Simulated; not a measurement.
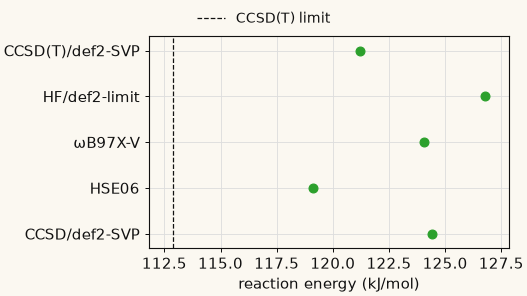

Electronic reaction energy of CH₆GeO (C[O][GeH3]) → CH₄GeO (C[O][GeH]) [singlet] + H₂ ([H][H]) (SMILES in brackets) at several levels (functionals in def2-TZVPP unless a basis is named), isolated molecules at PBE0-D4 triple-zeta geometries, minima by their frequencies, no zero-point or thermal terms. The line is frozen-core CCSD(T) at the basis limit (MP2 extrapolated from triple and quadruple zeta, plus CCSD(T) less MP2 in a smaller set). No dispersion term is added to HSE06. The distance of CCSD(T)/def2-SVP and CCSD/def2-SVP to the limit includes basis error. The limit lies 9.7 kJ/mol from CCSD(T)/def2-TZVPP, so the line itself is uncertain by a part of that.

> What do zero-point energy and temperature add?

Zero-point change −18.1 kJ/mol; at 298.15 K and 1 bar the CCSD(T) limit plus thermal terms gives an enthalpy of reaction of 101.4 and a free energy of 67.2 kJ/mol (harmonic PBE0-D4 modes, ideal gas).

> Give the values.

```csv
level,kJ/mol,less CCSD(T) limit
CCSD(T)/def2-SVP,121.2,8.3
HF/def2-limit,126.8,13.9
ωB97X-V,124.1,11.2
HSE06,119.1,6.2
CCSD/def2-SVP,124.4,11.5
CCSD(T) limit,112.9,0.0
```

Caveats: no scalar relativity up to krypton; outer-core shells are correlated without core-valence functions, which makes the correlated values less sure.
